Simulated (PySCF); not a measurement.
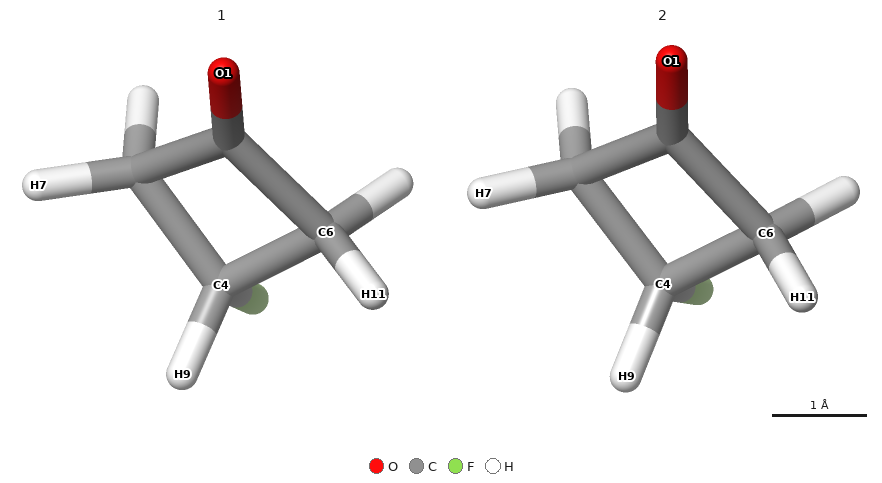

Two geometries of C4H5FO, drawn at one scale. One is the start of a relaxation, the other its converged end. Style: stick. Shown from a free direction.

These are results of PBE0-D3(BJ)/def2-SVP geometry optimisation, gas phase (PySCF), not measurements. 

**Which geometry has the lower energy?**

Structure 1 is the relaxed one. The start comes from GFN2-xTB. The O atom moves most after the best rigid fit: 0.19 Å. By element the largest moves are O 0.19 Å, H 0.14 Å, F 0.11 Å, C 0.06 Å. Near-neighbour distances that change, for instance: C–H 1.093 → 1.102 Å, C–C 1.517 → 1.525 Å, C–F 1.371 → 1.364 Å. Among the angles between lasting bonds that change: C–C–H 117.4° → 119.8°, C–C–H 115.4° → 113.2°, C–C–H 112.4° → 110.2°. Over 9 geometry steps the energy falls by 0.031 eV. The largest force component goes from 0.58 to 0.019 eV/Å. The run took about 40 core-seconds on a shared host.
